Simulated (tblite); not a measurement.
**Frequency calculation, with input and output: C$_{8}$H$_{10}$B$_{2}$**

C$_{8}$H$_{10}$B$_{2}$, computed with GFN2-xTB harmonic vibrations, gas phase (tblite 0.8.0).

It belongs to a series of runs on one base structure; here: BH inserted into a C-C bond.

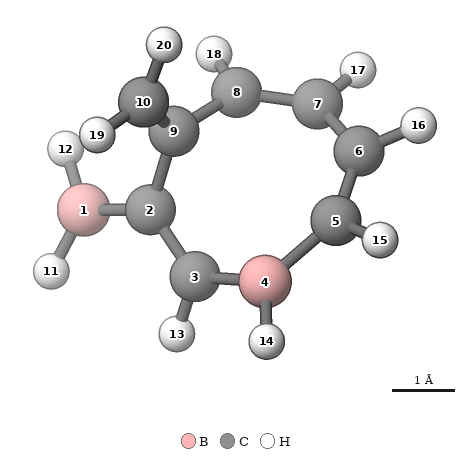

*The input geometry (ball-and-stick view, seen at a tilt; atoms are numbered from 1 in the order of the input).*

Bond lengths as drawn: B–C 1.54 Å, B–H 1.17 to 1.18 Å, C–C 1.32 to 1.49 Å and C–H 1.08 to 1.09 Å.

## The input
```
{"job": {"kind": "ir", "xc": "GFN2-xTB", "basis": "xTB"}, "charge": 0, "multiplicity": 1}
B      2.645294    -0.540695     0.873680
C      1.306325    -0.483527     0.115581
C      0.573946    -1.575302    -0.219958
B     -0.796809    -1.613036    -0.926421
C     -2.021806    -0.718465    -0.663891
C     -2.275270     0.259682     0.237224
C     -1.397119     0.931181     1.158537
C     -0.103492     1.228630     0.984663
C      0.690373     0.834426    -0.183682
C      0.835677     1.521009    -1.302432
H      3.287973    -1.517711     0.847414
H      3.017920     0.385217     1.485201
H      1.038388    -2.535486    -0.010950
H     -0.944263    -2.477804    -1.713494
H     -2.897865    -0.991400    -1.249119
H     -3.302531     0.611373     0.317083
H     -1.886478     1.310113     2.049415
H      0.431840     1.759933     1.762515
H      1.444482     1.153025    -2.110862
H      0.348265     2.469517    -1.453541
```

The first line tells a small driver script what to run in tblite; the rest is the geometry in Å.

Launch command:
```bash
OMP_NUM_THREADS=1 python <driver script> task.json out
```

## Output
```
mode    cm-1     km/mol
  1      53.7      0.96
  2      89.1      0.31
  3     133.8      6.89
  4     159.9      1.52
  5     190.3      5.41
  6     234.9      0.30
  7     253.2      0.71
  8     278.4      0.30
  9     308.1      0.11
 10     383.8      2.17
 11     446.1     10.83
 12     496.7      6.38
 13     581.7      2.24
 14     632.2      4.91
 15     659.6      6.55
 16     698.2     22.22
 17     724.0     20.12
 18     761.6     14.67
 19     789.7     11.43
 20     812.7    212.04
 21     825.1      0.77
 22     835.2     36.05
 23     856.4     14.50
 24     867.6     29.22
 25     883.5     10.12
 26     909.8      0.51
 27     930.0      0.99
 28     969.6      0.78
 29     976.4      0.13
 30    1039.2      3.65
 31    1083.0      6.55
 32    1175.8      2.36
 33    1204.2     59.45
 34    1213.9     78.15
 35    1223.3     50.77
 36    1288.6     11.20
 37    1305.7     14.79
 38    1348.4      6.70
 39    1407.1      4.14
 40    1416.7      0.60
 41    1545.4     14.91
 42    1575.5     73.66
 43    1635.3     13.85
 44    1736.6     16.69
 45    2565.9    188.35
 46    2630.6    150.20
 47    2662.4    124.23
 48    2976.1     25.44
 49    2998.1    109.41
 50    3000.8     53.26
 51    3024.0     21.99
 52    3038.4     51.48
 53    3099.7     24.21
 54    3123.5     33.69
```

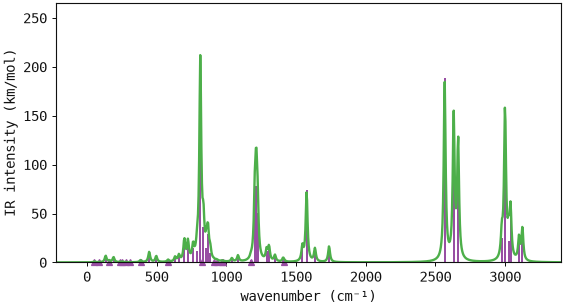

*Harmonic infrared spectrum, unscaled: sticks (degenerate modes added up, dark ones marked on the axis) with a Lorentzian envelope of 16 cm⁻¹ full width, scaled to the tallest stick.*

54 modes from 54 to 3124 cm⁻¹, none imaginary. The strongest line is at 813 cm⁻¹ (212 km/mol).

## Summary

| quantity | value |
| --- | --- |
| outcome | converged |
| total energy | −668.4035 eV |
| zero-point energy | 94.4370 kcal/mol |
| hardware | 1 CPU thread, shared host |
| wall time | 1.4 s |
| peak memory | 0.18 GiB |

Hardware: one thread of Arm Neoverse N1. The machine was shared with other jobs.
